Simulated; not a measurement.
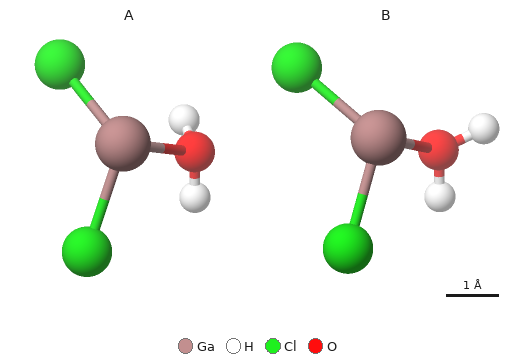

Two geometries of GaH₂OCl₂ (multiplicity 2), drawn at one scale. One is the start of a relaxation, the other its converged end. A ball-and-stick model, seen from a free direction.

These are results of UHF/def2-SVP, not measurements. (collinear spin; force threshold 0.03 eV/Å; at most 50 steps)

Question: Which one is relaxed?

Answer: Structure A is the relaxed one. The run was meant to prepare an end point of a later path (reaction) calculation, from a guessed geometry; whether the relaxed structure still is that end point isn't judged here. An H atom moves most after the best rigid fit: 0.90 Å. By element the largest moves are H 0.90 Å, Cl 0.43 Å, O 0.38 Å, Ga 0.19 Å. Some distances before and after: Ga–O 2.146 → 2.167 Å, Cl–Ga 2.191 → 2.209 Å, H–O 0.969 → 0.951 Å. Bond angles that change, for instance: Ga–O–H 121.2° → 112.2°, Cl–Ga–O 100.5° → 92.2°, H–O–H 109.9° → 107.8°. After 13 accepted moves (17 points after the start) the energy has fallen by 0.119 eV. Largest force component: 0.83 eV/Å at the start, 0.013 eV/Å at the end. The line search rejected the trial steps at points 4, 7, 12, 16 of the run, counted from 0. The forces were under the threshold at step 15 (counted from 0), but the run went on from there. Cost: 28 s on 2 threads of Intel(R) Xeon(R) Platinum 8375C CPU @ 2.90GHz (Ice Lake), on a shared host, peak memory 0.26 GiB.

Limits of the set-up: Hartree-Fock leaves out electron correlation.
